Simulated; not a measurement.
# HfSi: what a guessed cell relaxes into, part 2 of 3

Where does this trial cell of HfSi go when cell and atoms are let free?

DFT PBE, scalar-relativistic, plane waves, PAW. The steps go on from the part before.

## (3) Rough relaxation on the coarse mesh

input.yaml

```yaml
crystal:
  lattice:
    - [0.0, 2.41586839, 2.41586839]
    - [2.41586839, 0.0, 2.41586839]
    - [2.41586839, 2.41586839, 0.0]
  atoms:
    - { symbol: Hf, position: [0.5, 0.5, 0.5] }
    - { symbol: Si, position: [0.0, 0.0, 0.0] }
basis:
  ecutwfc: 420
kpoints:
  mp_grid: { grid: [6, 6, 6] }
hamiltonian:
  xc: pbe
scf:
  occupations: { method: gaussian, width: 0.1 }
  lower_state_search: "off"
output:
  forces: true
  stress: true
  eigenvalues: true
relax:
  adjacent_minimum: "off"
  f_tol: 0.04
  max_steps: 70
  cell: { stress_tol: 0.4 }
```

The run is started by

```sh
dft run input.yaml --threads 1 --pin off --max-ram 2560MiB --backend cpu --events-out ev --progress --plain --runs-dir out
```

Log:

```text
Warning: RAYON_NUM_THREADS=1 ignored (pool sized by the plan → 1); use --threads N
Engine: dft, aarch64-unknown-linux-gnu
Pseudopotentials: kind: paw
Pseudopotential: Hf, paw, valence charge 26, recommended cutoff 420 eV (normal), Hf.paw
Pseudopotential: Si, paw, valence charge 4, recommended cutoff 420 eV (normal), Si.paw
Functional definition: PBE
  parameter kappa = 0.804
  parameter beta = 0.06672455060314922
  exchange = pbe_x(kappa = kappa, mu = beta*pi^2/3)
  correlation = pbe_c(beta = beta)
Crystal: 2 atoms, lattice volume = 28.200 Å³
Basis set: ecut = 420 eV, 537 PW (Γ), exchange–correlation on 48×48×48 points (8 copies of the dense FFT grid, shifted against one another)
Bands: 19, of which v1, the nominal top of the filled ones, is band 15 counted from 1 (14 counted from 0)
Symmetry: 48 space group operations
Space group: Fm-3m (ITA 225), of the structure as read, at distance tolerance 3.0e-5 Å
k-points: 16 of 216
Non-local potential: Hf, projectors of the file, l = 0: 3, l = 1: 2, l = 2: 2, l = 3: 3
Non-local potential: Si, projectors of the file, l = 0: 2, l = 1: 2, l = 2: 2
PAW form: soft (Blöchl's): semilocal exchange-correlation on the pseudo side does not see the compensation charge
PAW one-centre angular grid: Hf, 590 points (default); XC on 64 Gauss nodes
PAW one-centre angular grid: Si, 110 points (default); XC on 64 Gauss nodes
Initial density: superposition of atomic densities (neutral atoms: chi_scale 0, normalization atom), corrected by the library's trained network
Initial wavefunctions: pseudopotential atomic-orbital guess
Functional: x = pbe(κ = 0.804, μ = 0.2195149727645171), c = pbe(β = 0.06672455060314922)
SCF iter   1: F=—  HF=-16356.704730 eV  |F-HF|=—  |Δ(HF+E_count)|=         —  Δρ=5.18e-3  dr2=7.82e-3  ethr=1.77e-3  ⟨swp⟩=5.0  Hψ=1373  notcnv=0
preconditioner: auto → none  [insulator: Δε(μ)=0.603 eV  Ē_g=17.162 eV  σ=0.100 eV  W_gap=0.75  n_scr=14 (ndim 8)  ℏωp=37.0 eV  f_vac=0.000  D(μ)=0.50/eV (n_scr^D=0)  ε∞_Penn≈5.6]
SCF iter   2: F=—  HF=-16356.702318 eV  |F-HF|=—  |Δ(HF+E_count)|=   2.41e-3  Δρ=1.58e-3  dr2=5.05e-4  ethr=2.61e-5  ⟨swp⟩=2.4  Hψ=644  notcnv=0
SCF iter   3: F=—  HF=-16356.702048 eV  |F-HF|=—  |Δ(HF+E_count)|=   2.70e-4  Δρ=1.02e-3  dr2=1.23e-4  ethr=1.68e-6  ⟨swp⟩=2.0  Hψ=544  notcnv=0
SCF iter   4: F=—  HF=-16356.701978 eV  |F-HF|=—  |Δ(HF+E_count)|=   6.99e-5  Δρ=4.12e-4  dr2=1.95e-5  ethr=4.09e-7  ⟨swp⟩=2.0  Hψ=415  notcnv=0
SCF iter   5: F=—  HF=-16356.701969 eV  |F-HF|=—  |Δ(HF+E_count)|=   9.32e-6  Δρ=7.92e-5  dr2=5.78e-7  ethr=6.50e-8  ⟨swp⟩=2.1  Hψ=516  notcnv=0
SCF iter   6: F=-16356.701969 eV  HF=-16356.701969 eV  |F-HF|=4.45e-9  |Δ(HF+E_count)|=   2.94e-8  Δρ=8.46e-6  dr2=5.64e-9  ethr=3.33e-10  ⟨swp⟩=5.4  Hψ=1382  notcnv=0
SCF 1 converged in 6 iterations: F = -16356.701969 eV  dr2 = 5.64e-9
relax step   1: F+E_penalty+E_count = -16356.70196854 eV  Δ(F+E_penalty+E_count) = +0.000e0 eV  max|allowed force component| = 4.490e-29 eV/Å  Δτ_max = 0.0000 Å  P = +63.548 GPa  Ω = 28.200 Å³  (6 SCF iters, dr2 threshold 1.00e-7 eV, accepted)
Crystal: 2 atoms, lattice volume = 32.529 Å³
Basis set: ecut = 420 eV, 609 PW (Γ), exchange–correlation on 48×48×48 points (8 copies of the dense FFT grid, shifted against one another)
Initial density: handed on by an earlier stage of this run
Initial wavefunctions: those handed on with the density
iter 1 solved again at ethr=2.59e-5 eV; its pass at ethr=3.10e-3 eV (dr2=7.76e-3 eV) is discarded
SCF iter   1: F=—  HF=-16357.863606 eV  |F-HF|=—  |Δ(HF+E_count)|=         —  Δρ=7.18e-3  dr2=8.28e-3  ethr=2.59e-5  ⟨swp⟩=2.0  Hψ=2117  notcnv=0
preconditioner: auto → none  [insulator: Δε(μ)=0.100 eV  Ē_g=17.007 eV  σ=0.100 eV  W_gap=0.52  n_scr=14 (ndim 8)  ℏωp=34.5 eV  f_vac=0.000  D(μ)=0.65/eV (n_scr^D=0)  ε∞_Penn≈5.1]
SCF iter   2: F=—  HF=-16357.859018 eV  |F-HF|=—  |Δ(HF+E_count)|=   4.59e-3  Δρ=2.33e-3  dr2=1.24e-3  ethr=2.59e-5  ⟨swp⟩=2.0  Hψ=480  notcnv=0
SCF iter   3: F=—  HF=-16357.858630 eV  |F-HF|=—  |Δ(HF+E_count)|=   3.88e-4  Δρ=9.46e-4  dr2=2.17e-4  ethr=4.14e-6  ⟨swp⟩=2.0  Hψ=543  notcnv=0
SCF iter   4: F=—  HF=-16357.858484 eV  |F-HF|=—  |Δ(HF+E_count)|=   1.45e-4  Δρ=4.09e-4  dr2=2.58e-5  ethr=7.23e-7  ⟨swp⟩=2.0  Hψ=545  notcnv=0
SCF iter   5: F=—  HF=-16357.858500 eV  |F-HF|=—  |Δ(HF+E_count)|=   1.54e-5  Δρ=1.14e-4  dr2=6.64e-6  ethr=8.60e-8  ⟨swp⟩=2.6  Hψ=549  notcnv=0
SCF iter   6: F=-16357.858497 eV  HF=-16357.858497 eV  |F-HF|=3.86e-9  |Δ(HF+E_count)|=   2.66e-6  Δρ=8.32e-6  dr2=9.09e-9  ethr=6.67e-10  ⟨swp⟩=5.7  Hψ=1796  notcnv=0
SCF 2 converged in 6 iterations: F = -16357.858497 eV  dr2 = 9.09e-9
relax step   2: F+E_penalty+E_count = -16357.85849707 eV  Δ(F+E_penalty+E_count) = -1.157e0 eV  max|allowed force component| = 1.979e-29 eV/Å  Δτ_max = 0.0000 Å  P = +25.906 GPa  Ω = 32.529 Å³  energy of the carried Pulay correction = -1.677e-3 eV  (6 SCF iters, dr2 threshold 2.00e-7 eV, accepted)
Crystal: 2 atoms, lattice volume = 36.357 Å³
Basis set: ecut = 420 eV, 725 PW (Γ), exchange–correlation on 48×48×48 points (8 copies of the dense FFT grid, shifted against one another)
iter 1 solved again at ethr=1.52e-5 eV; its pass at ethr=3.10e-3 eV (dr2=4.57e-3 eV) is discarded
SCF iter   1: F=—  HF=-16358.231174 eV  |F-HF|=—  |Δ(HF+E_count)|=         —  Δρ=4.79e-3  dr2=4.91e-3  ethr=1.52e-5  ⟨swp⟩=2.0  Hψ=1982  notcnv=0
preconditioner: auto → none  [insulator: Δε(μ)=0.194 eV  Ē_g=16.764 eV  σ=0.100 eV  W_gap=0.56  n_scr=14 (ndim 8)  ℏωp=32.6 eV  f_vac=0.000  D(μ)=0.82/eV (n_scr^D=0)  ε∞_Penn≈4.8]
SCF iter   2: F=—  HF=-16358.228883 eV  |F-HF|=—  |Δ(HF+E_count)|=   2.29e-3  Δρ=1.69e-3  dr2=5.50e-4  ethr=1.52e-5  ⟨swp⟩=2.0  Hψ=538  notcnv=0
SCF iter   3: F=—  HF=-16358.228605 eV  |F-HF|=—  |Δ(HF+E_count)|=   2.78e-4  Δρ=3.55e-4  dr2=3.42e-5  ethr=1.83e-6  ⟨swp⟩=2.0  Hψ=531  notcnv=0
SCF iter   4: F=—  HF=-16358.228605 eV  |F-HF|=—  |Δ(HF+E_count)|=   9.16e-8  Δρ=1.46e-4  dr2=2.94e-6  ethr=1.14e-7  ⟨swp⟩=2.0  Hψ=545  notcnv=0
SCF iter   5: F=-16358.228607 eV  HF=-16358.228607 eV  |F-HF|=6.48e-9  |Δ(HF+E_count)|=   1.46e-6  Δρ=5.09e-6  dr2=1.03e-8  ethr=6.67e-10  ⟨swp⟩=4.6  Hψ=1505  notcnv=0
SCF 3 converged in 5 iterations: F = -16358.228607 eV  dr2 = 1.03e-8
relax step   3: F+E_penalty+E_count = -16358.22860655 eV  Δ(F+E_penalty+E_count) = -3.701e-1 eV  max|allowed force component| = 1.112e-28 eV/Å  Δτ_max = 0.0000 Å  P = +6.623 GPa  Ω = 36.357 Å³  energy of the carried Pulay correction = -2.974e-3 eV  (5 SCF iters, dr2 threshold 2.00e-7 eV, accepted)
Crystal: 2 atoms, lattice volume = 37.886 Å³
iter 1 solved again at ethr=1.45e-6 eV; its pass at ethr=3.10e-3 eV (dr2=4.34e-4 eV) is discarded
SCF iter   1: F=—  HF=-16358.264065 eV  |F-HF|=—  |Δ(HF+E_count)|=         —  Δρ=1.54e-3  dr2=4.96e-4  ethr=1.45e-6  ⟨swp⟩=2.9  Hψ=1945  notcnv=0
preconditioner: auto → none  [insulator: Δε(μ)=0.265 eV  Ē_g=16.675 eV  σ=0.100 eV  W_gap=0.64  n_scr=14 (ndim 8)  ℏωp=31.9 eV  f_vac=0.000  D(μ)=0.93/eV (n_scr^D=8)  ε∞_Penn≈4.7]
SCF iter   2: F=—  HF=-16358.263834 eV  |F-HF|=—  |Δ(HF+E_count)|=   2.31e-4  Δρ=6.45e-4  dr2=7.85e-5  ethr=1.45e-6  ⟨swp⟩=2.0  Hψ=527  notcnv=0
SCF iter   3: F=—  HF=-16358.263794 eV  |F-HF|=—  |Δ(HF+E_count)|=   3.94e-5  Δρ=2.01e-4  dr2=2.37e-5  ethr=2.62e-7  ⟨swp⟩=2.0  Hψ=542  notcnv=0
SCF iter   4: F=—  HF=-16358.263787 eV  |F-HF|=—  |Δ(HF+E_count)|=   7.11e-6  Δρ=5.34e-5  dr2=4.48e-7  ethr=7.90e-8  ⟨swp⟩=2.0  Hψ=497  notcnv=0
SCF iter   5: F=—  HF=-16358.263788 eV  |F-HF|=—  |Δ(HF+E_count)|=   6.73e-7  Δρ=1.81e-5  dr2=8.96e-8  ethr=6.67e-10  ⟨swp⟩=6.7  Hψ=1564  notcnv=0
SCF iter   6: F=-16358.263788 eV  HF=-16358.263788 eV  |F-HF|=1.51e-9  |Δ(HF+E_count)|=   1.78e-7  Δρ=4.39e-6  dr2=3.75e-9  ethr=2.99e-10  ⟨swp⟩=4.8  Hψ=1136  notcnv=0
SCF 4 converged in 6 iterations: F = -16358.263788 eV  dr2 = 3.75e-9
relax step   4: F+E_penalty+E_count = -16358.26378771 eV  Δ(F+E_penalty+E_count) = -3.518e-2 eV  max|allowed force component| = 1.952e-29 eV/Å  Δτ_max = 0.0000 Å  P = +1.011 GPa  Ω = 37.886 Å³  energy of the carried Pulay correction = -3.451e-3 eV  (6 SCF iters, dr2 threshold 2.00e-7 eV, accepted)
Crystal: 2 atoms, lattice volume = 38.176 Å³
iter 1 solved again at ethr=5.68e-8 eV; its pass at ethr=3.10e-3 eV (dr2=1.70e-5 eV) is discarded
SCF iter   1: F=—  HF=-16358.264669 eV  |F-HF|=—  |Δ(HF+E_count)|=         —  Δρ=2.75e-4  dr2=1.60e-5  ethr=5.68e-8  ⟨swp⟩=3.0  Hψ=1864  notcnv=0
preconditioner: auto → none  [insulator: Δε(μ)=0.275 eV  Ē_g=16.661 eV  σ=0.100 eV  W_gap=0.65  n_scr=14 (ndim 8)  ℏωp=31.8 eV  f_vac=0.000  D(μ)=0.95/eV (n_scr^D=8)  ε∞_Penn≈4.6]
SCF iter   2: F=—  HF=-16358.264658 eV  |F-HF|=—  |Δ(HF+E_count)|=   1.12e-5  Δρ=1.25e-4  dr2=2.90e-6  ethr=5.33e-8  ⟨swp⟩=2.9  Hψ=549  notcnv=0
SCF iter   3: F=—  HF=-16358.264657 eV  |F-HF|=—  |Δ(HF+E_count)|=   9.93e-7  Δρ=4.31e-5  dr2=1.11e-6  ethr=9.67e-9  ⟨swp⟩=2.0  Hψ=542  notcnv=0
SCF iter   4: F=-16358.264656 eV  HF=-16358.264656 eV  |F-HF|=1.40e-8  |Δ(HF+E_count)|=   4.02e-7  Δρ=1.01e-5  dr2=1.47e-8  ethr=6.67e-10  ⟨swp⟩=3.9  Hψ=1377  notcnv=0
SCF 5 converged in 4 iterations: F = -16358.264656 eV  dr2 = 1.47e-8
relax step   5: F+E_penalty+E_count = -16358.26465622 eV  Δ(F+E_penalty+E_count) = -8.685e-4 eV  max|allowed force component| = 1.926e-29 eV/Å  Δτ_max = 0.0000 Å  P = +0.054 GPa  Ω = 38.176 Å³  energy of the carried Pulay correction = -3.539e-3 eV  (4 SCF iters, dr2 threshold 2.00e-7 eV, accepted)
Basis set: ecut = 420 eV, 725 PW (Γ), exchange–correlation on 54×54×54 points (8 copies of the dense FFT grid, shifted against one another)
Initial wavefunctions: pseudopotential atomic-orbital guess (no wavefunctions were taken with the density)
iter 1 solved again at ethr=4.07e-8 eV; its pass at ethr=3.10e-3 eV (dr2=1.22e-5 eV) is discarded
SCF iter   1: F=—  HF=-16358.276106 eV  |F-HF|=—  |Δ(HF+E_count)|=         —  Δρ=4.38e-4  dr2=1.00e-5  ethr=4.07e-8  ⟨swp⟩=3.4  Hψ=2187  notcnv=0
preconditioner: auto → none  [insulator: Δε(μ)=0.277 eV  Ē_g=16.658 eV  σ=0.100 eV  W_gap=0.65  n_scr=14 (ndim 8)  ℏωp=31.8 eV  f_vac=0.000  D(μ)=0.95/eV (n_scr^D=8)  ε∞_Penn≈4.6]
SCF iter   2: F=—  HF=-16358.275993 eV  |F-HF|=—  |Δ(HF+E_count)|=   1.13e-4  Δρ=4.75e-4  dr2=5.23e-5  ethr=3.34e-8  ⟨swp⟩=3.1  Hψ=662  notcnv=0
SCF iter   3: F=—  HF=-16358.275976 eV  |F-HF|=—  |Δ(HF+E_count)|=   1.68e-5  Δρ=1.62e-4  dr2=3.62e-6  ethr=3.34e-8  ⟨swp⟩=2.8  Hψ=624  notcnv=0
SCF iter   4: F=—  HF=-16358.275988 eV  |F-HF|=—  |Δ(HF+E_count)|=   1.13e-5  Δρ=7.05e-5  dr2=4.12e-7  ethr=1.21e-8  ⟨swp⟩=2.0  Hψ=478  notcnv=0
SCF iter   5: F=—  HF=-16358.275978 eV  |F-HF|=—  |Δ(HF+E_count)|=   1.00e-5  Δρ=2.06e-5  dr2=2.81e-8  ethr=1.37e-9  ⟨swp⟩=2.1  Hψ=493  notcnv=0
SCF iter   6: F=-16358.275978 eV  HF=-16358.275978 eV  |F-HF|=1.73e-9  |Δ(HF+E_count)|=   8.27e-8  Δρ=2.65e-6  dr2=3.20e-10  ethr=4.27e-12  ⟨swp⟩=3.3  Hψ=1349  notcnv=0
SCF 6 converged in 6 iterations: F = -16358.275978 eV  dr2 = 3.20e-10
relax step   6: F+E_penalty+E_count = -16358.27597782 eV  Δ(F+E_penalty+E_count) = -1.132e-2 eV  max|allowed force component| = 1.049e-29 eV/Å  Δτ_max = 0.0000 Å  P = +0.495 GPa  Ω = 38.176 Å³  stress off target by 4.95e-1 GPa  SCF on the basis re-selected at this cell (its energy is not comparable with the rows above)  (6 SCF iters)
basis re-selected at this cell: Δ(F+E_penalty+E_count) = -1.132e-2 eV, ΔP = +0.442 GPa vs the last step (what re-selecting the basis moved, of the pressure what is left beyond the Pulay correction that the steps carried, after the strain that the cell walked since its last selection, with what the two solves' SCF thresholds leave and, on support functions, any second-order correction that the steps lacked; it is no measure of the basis error at this ecutwfc). The dense FFT grid was sized anew with the basis: this SCF ran on 27×27×27 points, the steps before it on 24×24×24, so part of this shift can come from that change (see relax.cell in the input reference). This SCF's stress stands 4.95e-1 GPa from its target on what of the cell is left free (relax.cell.stress_tol is 4.00e-1 GPa) and its largest allowed force component is 1.05e-29 eV/Å (relax.f_tol is 4.00e-2 eV/Å): not within both, so this SCF does not close the relaxation
Crystal: 2 atoms, lattice volume = 38.327 Å³
iter 1 solved again at ethr=1.42e-8 eV; its pass at ethr=3.10e-3 eV (dr2=4.25e-6 eV) is discarded
SCF iter   1: F=—  HF=-16358.276199 eV  |F-HF|=—  |Δ(HF+E_count)|=         —  Δρ=1.46e-4  dr2=4.38e-6  ethr=1.42e-8  ⟨swp⟩=3.5  Hψ=1791  notcnv=0
preconditioner: auto → none  [insulator: Δε(μ)=0.273 eV  Ē_g=16.635 eV  σ=0.100 eV  W_gap=0.66  n_scr=14 (ndim 8)  ℏωp=31.7 eV  f_vac=0.000  D(μ)=0.96/eV (n_scr^D=8)  ε∞_Penn≈4.6]
SCF iter   2: F=—  HF=-16358.276192 eV  |F-HF|=—  |Δ(HF+E_count)|=   6.83e-6  Δρ=5.11e-5  dr2=5.84e-7  ethr=1.42e-8  ⟨swp⟩=2.0  Hψ=534  notcnv=0
SCF iter   3: F=-16358.276192 eV  HF=-16358.276192 eV  |F-HF|=8.29e-8  |Δ(HF+E_count)|=   2.22e-7  Δρ=1.29e-5  dr2=2.54e-8  ethr=6.67e-10  ⟨swp⟩=5.1  Hψ=1309  notcnv=0
SCF 7 converged in 3 iterations: F = -16358.276192 eV  dr2 = 2.54e-8
relax step   7: F+E_penalty+E_count = -16358.27619173 eV  Δ(F+E_penalty+E_count) = -2.139e-4 eV  max|allowed force component| = 1.486e-29 eV/Å  Δτ_max = 0.0000 Å  P = +0.030 GPa  Ω = 38.327 Å³  energy of the carried Pulay correction = -3.274e-5 eV  (3 SCF iters, dr2 threshold 2.00e-7 eV, accepted)
iter 1 solved again at ethr=6.01e-9 eV; its pass at ethr=3.10e-3 eV (dr2=1.80e-6 eV) is discarded
SCF iter   1: F=—  HF=-16358.276221 eV  |F-HF|=—  |Δ(HF+E_count)|=         —  Δρ=1.37e-5  dr2=2.59e-8  ethr=6.01e-9  ⟨swp⟩=3.4  Hψ=2271  notcnv=0
preconditioner: auto → none  [insulator: Δε(μ)=0.274 eV  Ē_g=16.634 eV  σ=0.100 eV  W_gap=0.66  n_scr=14 (ndim 8)  ℏωp=31.7 eV  f_vac=0.000  D(μ)=0.96/eV (n_scr^D=8)  ε∞_Penn≈4.6]
SCF iter   2: F=—  HF=-16358.276216 eV  |F-HF|=—  |Δ(HF+E_count)|=   4.71e-6  Δρ=7.74e-6  dr2=1.41e-8  ethr=8.63e-11  ⟨swp⟩=2.1  Hψ=547  notcnv=0
SCF iter   3: F=—  HF=-16358.276216 eV  |F-HF|=—  |Δ(HF+E_count)|=   3.18e-9  Δρ=3.49e-6  dr2=2.22e-9  ethr=4.70e-11  ⟨swp⟩=2.0  Hψ=509  notcnv=0
SCF iter   4: F=-16358.276216 eV  HF=-16358.276216 eV  |F-HF|=1.64e-10  |Δ(HF+E_count)|=   1.44e-9  Δρ=8.21e-7  dr2=2.76e-10  ethr=4.27e-12  ⟨swp⟩=4.8  Hψ=1209  notcnv=0
SCF 8 converged in 4 iterations: F = -16358.276216 eV  dr2 = 2.76e-10
relax step   8: F+E_penalty+E_count = -16358.27621604 eV  Δ(F+E_penalty+E_count) = -2.432e-5 eV  max|allowed force component| = 7.165e-30 eV/Å  Δτ_max = 0.0000 Å  P = +0.029 GPa  Ω = 38.327 Å³  stress off target by 2.92e-2 GPa  SCF on the basis re-selected at this cell (its energy is not comparable with the rows above)  (4 SCF iters)
basis re-selected at this cell: Δ(F+E_penalty+E_count) = -2.432e-5 eV, ΔP = -0.000 GPa vs the last step (what re-selecting the basis moved, of the pressure what is left beyond the Pulay correction that the steps carried, after the strain that the cell walked since its last selection, with what the two solves' SCF thresholds leave and, on support functions, any second-order correction that the steps lacked; it is no measure of the basis error at this ecutwfc). This SCF's stress stands 2.92e-2 GPa from its target on what of the cell is left free (relax.cell.stress_tol is 4.00e-1 GPa) and its largest allowed force component is 7.17e-30 eV/Å (relax.f_tol is 4.00e-2 eV/Å): within both
SCF converged after 4 iterations
Free energy (F): -16358.276216 eV
Harris-Foulkes:  -16358.276216 eV  (|F-HF|=1.64e-10)
Internal energy: -16358.271419 eV  (E = F + TS)
E sigma→0 (E₀):  -16358.273818 eV
Entropy (-TS):   -0.004797 eV (-2.398 meV/atom)
Fermi energy:    14.992265 eV
--- Per-component energies (eV) ---
  E_band       = -54.298178
  E_kinetic    = 463.199836
  E_local      = -6062.334401  (includes V_loc(G=0)·N_el)
  E_nonlocal   = -1217.921279
  E_hartree    = 2826.454491
  E_xc         = -355.327135
  E_vxc        = -313.186234  (∫ρ·V_xc dr)
  E_paw        = -7439.334154  (= ΣΔE_a)
  E_vpaw       = 1423.033558  (= ΣTr[D̂ρ^β])
  E_aug_tail   = 0.000005  (compensation charges beyond the density's cutoff)
  E_ewald      = -4573.008783
  E_smearing   = -0.004797  (= −TS)
  E_closure    = -0.000000  (closes the sum)
  Σ components = -16358.276216   (vs F -16358.276216, Δ=0.00e0)
--- Forces (eV/Å), atoms counted from 1 ---
  atom   1  Hf     0.00000000    -0.00000000    -0.00000000
  atom   2  Si    -0.00000000    -0.00000000    -0.00000000
  max |Σ_I F_I| component: 1.51e-29 eV/Å
--- Stress (GPa, compression-positive) ---
        0.029192      -0.000000      -0.000000
       -0.000000       0.029192      -0.000000
       -0.000000      -0.000000       0.029192
  P = ⅓ Tr σ = 0.0292 GPa (0.292 kbar)
--- Band table (eV; the first three rows and the last of 16) ---
  k-point 0: bands = ["-46.9457", "-15.5679", "-15.5679", "-15.5679", "3.0422", "3.0584", "3.0584", "3.0584", "3.0755", "3.0755", "3.0755", "4.7537", "15.2466", "15.2466", "15.2466", "15.9770", "15.9770", "17.4654", "17.4654"]
  k-point 1: bands = ["-46.9445", "-15.6075", "-15.5729", "-15.5729", "3.0448", "3.0553", "3.0623", "3.0623", "3.0713", "3.0713", "3.0757", "5.2622", "13.8642", "14.5006", "14.5006", "15.8747", "15.8747", "17.3557", "19.3938"]
  k-point 2: bands = ["-46.9419", "-15.6856", "-15.5831", "-15.5831", "3.0467", "3.0535", "3.0620", "3.0620", "3.0716", "3.0716", "3.0761", "6.6590", "11.4094", "13.3495", "13.3495", "17.1449", "17.1449", "17.6409", "21.7154"]
  k-point 15: bands = ["-46.9390", "-15.6860", "-15.6448", "-15.6264", "3.0574", "3.0593", "3.0603", "3.0603", "3.0688", "3.0728", "3.0734", "7.6764", "12.0421", "12.5083", "12.9359", "16.6602", "17.4190", "18.5837", "19.0831"]
--- Relaxed structure (6 steps of the walk, 6 accepted, 2 SCFs on fresh bases) ---
  F+E_penalty+E_count = -16358.27621604 eV   max|allowed force component| = 7.165e-30 eV/Å   (the final SCF, on the basis selected at the relaxed cell)
  cell:  # Å, volume = 38.3267 Å³
    - [-2.2164868343095814e-33, 2.676027900827912, 2.676027900827912]
    - [2.676027900827912, 2.6495934571057068e-33, 2.676027900827912]
    - [2.676027900827912, 2.676027900827912, 4.076297626316471e-34]
  atoms:
    - { symbol: Hf, position: [0.5, 0.5, 0.5] }
    - { symbol: Si, position: [-1.8269163478190785e-35, 2.3251662608563778e-35, 3.985999304341559e-35] }
```

Wall time 5.7 s (1 thread of Arm Neoverse V2, shared host); peak memory 0.3 GiB.

Relaxation path:

```
step  energy from step 1 (eV/cell)  largest force component (eV/Å)  pressure (GPa)  volume (Å³)
   1                        0.0000                          0.0000           63.55        28.20
   2                       -1.1565                          0.0000           25.91        32.53
   3                       -1.5266                          0.0000            6.62        36.36
   4                       -1.5618                          0.0000            1.01        37.89
   5                       -1.5627                          0.0000            0.05        38.18
   6                       -1.5740                          0.0000            0.50        38.18
   7                       -1.5742                          0.0000            0.03        38.33
   8                       -1.5742                          0.0000            0.03        38.33
```

Step 1 is the start. Steps 6, 8 each repeat the geometry before them on a plane-wave basis chosen anew, so the energy can jump there without any move.

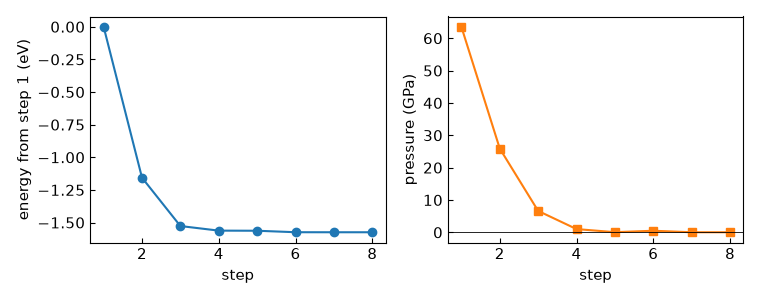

Energy and pressure along the relaxation.

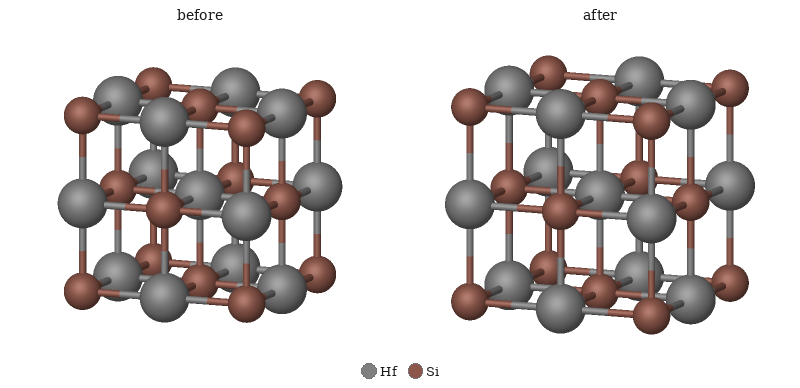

The structure before (left) and after (right) the relaxation, drawn at the same scale.

Lengths and angles in the start's conventional setting:

|  | before | after | change |
| --- | --- | --- | --- |
| a (Å) | 4.832 | 5.352 | +10.8 % |
| b (Å) | 4.832 | 5.352 | +10.8 % |
| c (Å) | 4.832 | 5.352 | +10.8 % |
| volume (Å³/atom) | 14.10 | 19.16 | +35.9 % |
| shortest distance (Å) | 2.416 | 2.676 | +10.8 % |
| space group (0.01 Å) | Fm-3m | Fm-3m | same |

The run keeps the 48 symmetry operations of the start, so it could not have lowered the symmetry.

(Part 2 of 3 ends here.)
